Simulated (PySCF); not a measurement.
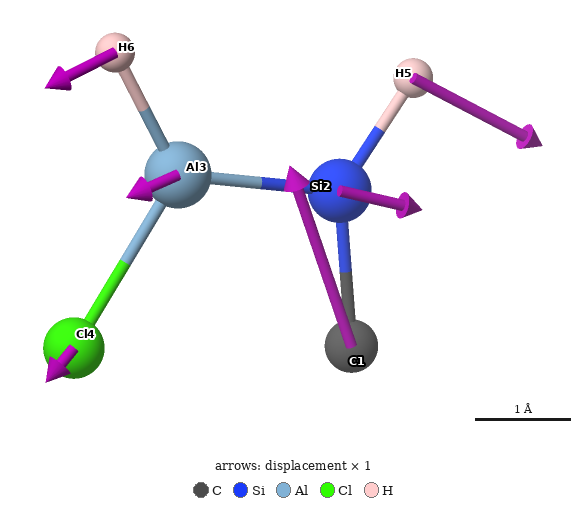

This is a relaxation of CH2AlClSi. The starting structure is drawn; purple arrows show the displacements, at their true length. The two geometries are superimposed by the best rigid fit.

A ball-and-stick model, seen at a tilt.



Method: PySCF, RKS PBE-D4/def2-SVP, density fitting. 

Describe the change and its energy.

The energy falls by 107.5 kcal/mol in 34 geometry steps. The atom that moves furthest after the best rigid fit is C1 (2.14 Å). By element the largest moves are C 2.14 Å, H 1.74 Å, Si 1.01 Å, Al 0.63 Å, Cl 0.48 Å. Near-neighbour distances that change, for instance: Si2–Al3 1.907 → 3.471 Å, C1–Al3 2.864 → 1.907 Å, Si2–H5 1.420 → 1.500 Å, C1–Si2 1.694 → 1.665 Å. New bonds form, among them: C1–Al3 (2.86 → 1.91 Å). Bonds break, among them: Si2–Al3 (1.91 → 3.47 Å). Among the angles between lasting bonds that change: C1–Si2–H5 138.6° → 136.0°. Cost: 3 min on 2 threads of Intel Xeon @ 2.60GHz (shared host).
